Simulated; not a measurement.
# SnC2: one candidate of a structure search

The task: take a trial cell of SnC2 to zero force and stress.

Computed with an electronic-structure code (DFT PBE, scalar-relativistic, plane waves, PAW, unless a step's input says otherwise).

## 1. The structure to begin with

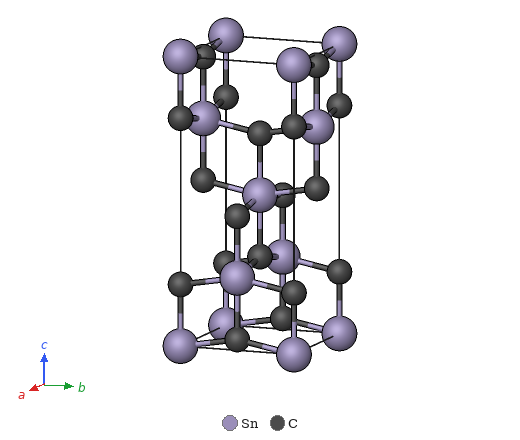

The starting structure, seen slightly off an axis (tin purple, carbon dark grey). Atoms on the faces are drawn again on the opposite ones. The cell drawn here is the conventional one.

As a file:

```
Sn C
1.0
    -1.98579    1.98579    4.78882
     1.98579   -1.98579    4.78882
     1.98579    1.98579   -4.78882
Sn C
2 4
Direct
  0.00000 0.00000 0.00000
  0.75000 0.25000 0.50000
  0.78721 0.78721 0.00000
  0.53721 0.03721 0.50000
  0.96279 0.46279 0.50000
  0.21279 0.21279 0.00000
```

The cell is invented: 3-, 6-connected net, elements by coordination (I4_1/amd, No. 141). Its size is a rough estimate.

## 2. The guess as it stands, on a coarse mesh

Input file input.yaml:

```yaml
crystal:
  lattice:
    - [-1.98579345, 1.98579345, 4.78881662]
    - [1.98579345, -1.98579345, 4.78881662]
    - [1.98579345, 1.98579345, -4.78881662]
  atoms:
    - { symbol: Sn, position: [0.0, 0.0, 0.0] }
    - { symbol: Sn, position: [0.75, 0.25, 0.5] }
    - { symbol: C, position: [0.78721123, 0.78721123, 0.0] }
    - { symbol: C, position: [0.53721123, 0.03721123, 0.5] }
    - { symbol: C, position: [0.96278877, 0.46278877, 0.5] }
    - { symbol: C, position: [0.21278877, 0.21278877, 0.0] }
basis:
  ecutwfc: 420
kpoints:
  mp_grid: { grid: [6, 6, 6] }
hamiltonian:
  xc: pbe
scf:
  occupations: { method: gaussian, width: 0.1 }
  lower_state_search: "off"
output:
  forces: true
  stress: true
  eigenvalues: true
```

Command:

```sh
$ dft run input.yaml --threads 1 --pin off --max-ram 2560MiB --backend cpu --events-out ev --progress --plain --runs-dir out
```

Standard output, shortened:

```text
Warning: RAYON_NUM_THREADS=1 ignored (pool sized by the plan → 1); use --threads N
[...]
Pseudopotentials: kind: paw
Pseudopotential: Sn, paw, valence charge 14, recommended cutoff 420 eV (normal), Sn.paw
Pseudopotential: C, paw, valence charge 4, recommended cutoff 420 eV (normal), C.paw
Functional definition: PBE
[...]
Crystal: 6 atoms, lattice volume = 75.536 Å³
Basis set: ecut = 420 eV, 1493 PW (Γ), exchange–correlation on 80×80×80 points (8 copies of the dense FFT grid, shifted against one another)
Bands: 28, of which v1, the nominal top of the filled ones, is band 22 counted from 1 (21 counted from 0)
Symmetry: 16 space group operations
Space group: I41/amd (ITA 141), of the structure as read, at distance tolerance 4.2e-5 Å
[...]
SCF converged after 7 iterations
Free energy (F): -13030.998400 eV
[...]
E sigma→0 (E₀):  -13030.987001 eV
Entropy (-TS):   -0.022798 eV (-3.800 meV/atom)
Fermi energy:    10.539606 eV
[...]
--- Forces (eV/Å), atoms counted from 1 ---
  atom   1  Sn     0.00000000     0.00000000     0.00000000
  atom   2  Sn     0.00000000    -0.00000000     0.00000000
  atom   3  C      0.00000000     0.00000000    -1.62818151
  atom   4  C      0.00000000     0.00000000    -1.62818151
  atom   5  C      0.00000000     0.00000000     1.62818151
  atom   6  C      0.00000000     0.00000000     1.62818151
[...]
--- Stress (GPa, compression-positive) ---
       57.817040       0.000000      -0.000000
        0.000000      57.817040      -0.000000
       -0.000000      -0.000000      64.608198
  P = ⅓ Tr σ = 60.0808 GPa (600.808 kbar)
--- Band table (eV; the first three rows and the last of 30) ---
[...]
```

Wall time 5.5 s (1 thread of Arm Neoverse V1, shared host); peak memory 0.37 GiB.

Read-out: pressure 60.1 GPa, largest force 1.63 eV/Å, gap on this mesh none (metal). A cheap, loose relaxation comes first.

[end of part 1 of 4]
